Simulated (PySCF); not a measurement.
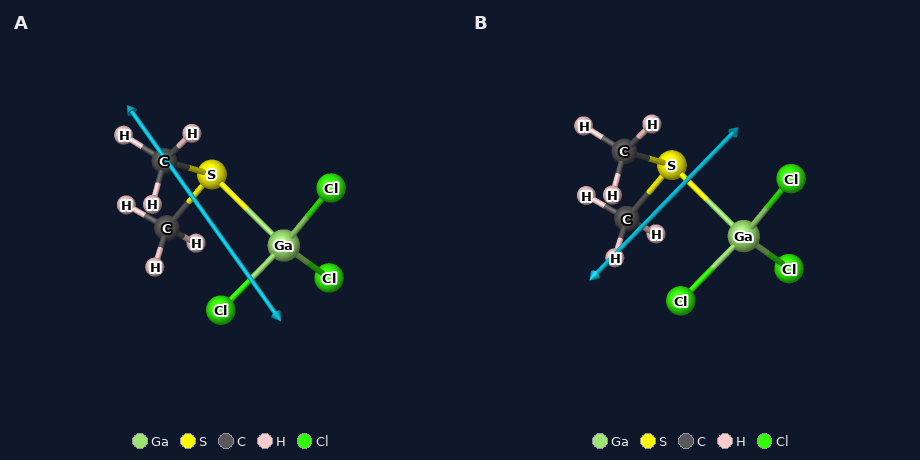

The double arrows show the directions of two transition dipoles from the ground state (lengths mean nothing). The computed structure is the end point of a PBE0-D3(BJ)/def2-SVP optimisation. No frequency run is at hand to confirm it as a minimum. Level of theory: TDDFT CAM-B3LYP/def2-SVPD, vertical, gas phase, core orbitals frozen in the response (PySCF 2.14.0).

Question. One belongs to singlet state 2 and one to singlet state 6. Which is which?

Answer. A: state 2, 6.80 eV (182 nm), oscillator strength 0.14, mainly HOMO → LUMO (weight 0.76).
B: state 6, 7.09 eV (175 nm), oscillator strength 0.062, mainly HOMO−4 → LUMO (weight 0.72).

Cost: the TDDFT CAM-B3LYP/def2-SVPD run behind this (13 atoms in its input) took 4.2 min of wall time on one thread of Intel Xeon at 2.5 GHz, with a peak memory of 1.3 GiB. The host was shared, so the time is rough.
